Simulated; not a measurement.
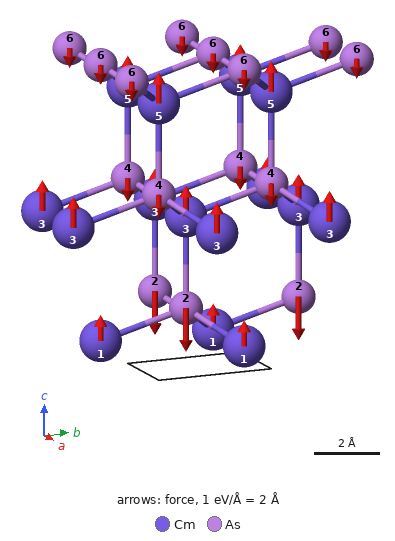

Starting geometry of a slab of composition CmAs (cut from the F-43m phase) with the computed forces as red arrows. Style: ball-and-stick. Shown: the cell of the calculation, outlined in the plane, without the vacuum, slightly off an axis.

The slab is the (1 1 1) face of CmAs.

Computed with an electronic-structure code, DFT PBE+U, scalar-relativistic, plane waves, PAW. Set-up: plane-wave cutoff 420 eV; k-point mesh 6 × 6 × 1; occupations gaussian; smearing width 0.05 eV; U Cm 4.0 eV; collinear spin; dipole correction; atoms relaxed in a fixed cell; force threshold 0.02 eV/Å; at most 60 steps.

Is this structure relaxed? If not, where do the atoms go?

Answer. It isn't relaxed: the largest force vector, on As2, is 0.68 eV/Å. The final displacements follow the starting forces only in part (cosine between the two patterns 0.55). The atom that moves furthest relative to the structure's centre is Cm1 (0.26 Å along the normal (+c)). By element the largest moves are Cm 0.26 Å, As 0.17 Å. The lattice vectors keep their values. Some distances before and after: Cm1–As2 2.868 → 2.785 Å, As2–Cm3 2.868 → 2.938 Å, Cm5–As6 2.868 → 2.824 Å, Cm3–As4 2.868 → 2.831 Å. Among the angles between lasting bonds that change: Cm1–As2–Cm3 109.5° → 103.9°, Cm1–As2–Cm1 109.5° → 114.4°, As2–Cm1–As2 109.5° → 114.4°. The energy falls by 96.4 meV per cell of the calculation in 3 geometry steps. The largest force component goes from 0.68 to 0.013 eV/Å. The run may lie on a higher electronic state than the lowest, so the end point isn't shown to be the ground-state structure. Cost: 64 s on 4 threads of AMD EPYC 7R43 64-Core Processor (Zen 3), with other jobs on the host, peak memory 1.3 GiB.
